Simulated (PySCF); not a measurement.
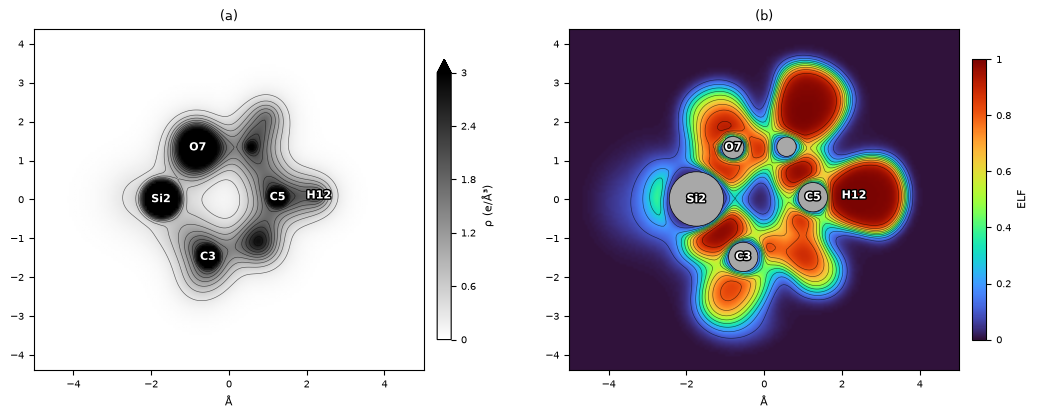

Figure. C3H7ClO2Si. (a) electron density; (b) electron localisation function on the plane of atoms C3, Si2 and O7. Grey discs cover the atomic cores in the ELF map.

Geometry: GFN2-xTB.

All numbers below come from PySCF 2.14.0, B3LYP/def2-SVPD, SCF density, gas phase.

Input file:

```
{"job": {"kind": "uv", "xc": "B3LYP", "basis": "def2-SVPD", "nstates": 8, "ntriplets": 3}, "charge": 0, "multiplicity": 1}
Cl     2.748011     1.292970    -0.989574
Si     1.505968     0.420708     0.322656
C      0.820252    -1.236241    -0.350346
O     -0.474363    -1.021272    -0.910477
C     -1.361737    -0.380830    -0.033466
C     -1.082243     1.117759     0.077299
O      0.211206     1.366722     0.568883
H      2.115124     0.302705     1.637394
H      0.743831    -1.996789     0.439311
H      1.409391    -1.662553    -1.162167
H     -1.303560    -0.835311     0.966564
H     -2.362131    -0.532810    -0.444860
H     -1.789917     1.585292     0.767557
H     -1.180510     1.579177    -0.910941
```

Launched as:

```sh
OMP_NUM_THREADS=1 python probes_run.py task.json out
```

Q: What does the map show?

A:
- Atoms in the plane: Si, C, O and H.
- Si–O (1.62 Å): ρ is about 1.2 e/Å³ halfway; the ELF peaks at about 0.85 between the atoms: a short, strongly polar bond.
- C–Si (1.92 Å): ρ is about 0.96 e/Å³ halfway; the ELF peaks at about 1 between the atoms; a covalent bond.
- C–H (1.09 Å): ρ at the midpoint is about 2 e/Å³; the ELF climbs to about 1 towards the hydrogen, as it does in any bond to H (an ordinary covalent bond to hydrogen).
- The ELF also peaks beside O4 and O7, away from the bonds: lone-pair regions.

The TDDFT B3LYP/def2-SVPD run behind this (14 atoms in its input) needed 28 s on one thread of Intel Xeon 6975P-C, with a peak memory of 0.84 GiB. The host was shared with other jobs.
